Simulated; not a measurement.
The uranium ion U⁸⁰⁺ in the configuration [Ne] 3s2. The calculation used the in-house radial solver at this level: scalar-relativistic Kohn-Sham, r2SCAN, spin-polarised, spherical densities, finite nucleus.

Wanted: the radial probability densities P² of 1s and 2p, each times its occupation.

1s: outer maximum at 0.00813 bohr, ⟨r⟩ = 0.0136 bohr, 0 nodes, eigenvalue −124.0 keV; 2p: outer maximum at 0.0409 bohr, ⟨r⟩ = 0.0525 bohr, 0 nodes, eigenvalue −25.67 keV.

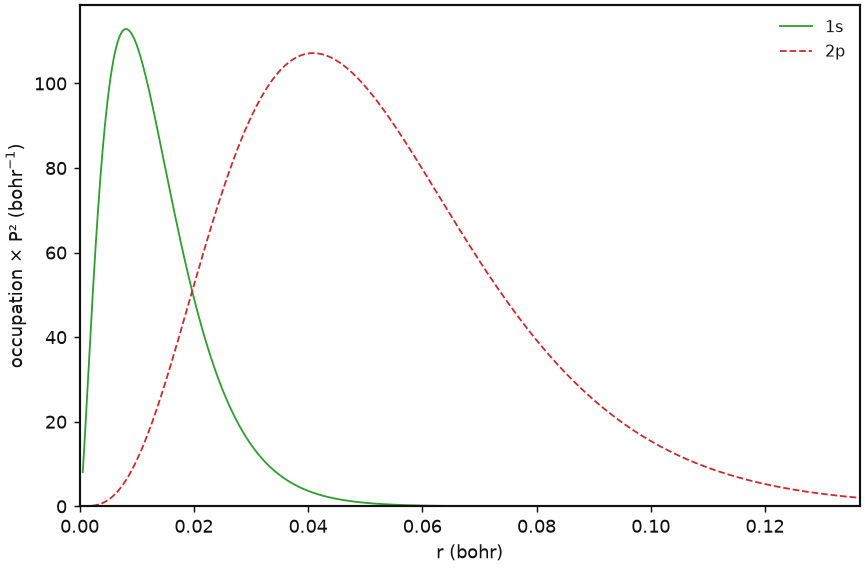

Timing: the run behind this needed 0.09 s (wall time) on one thread (processor not recorded).
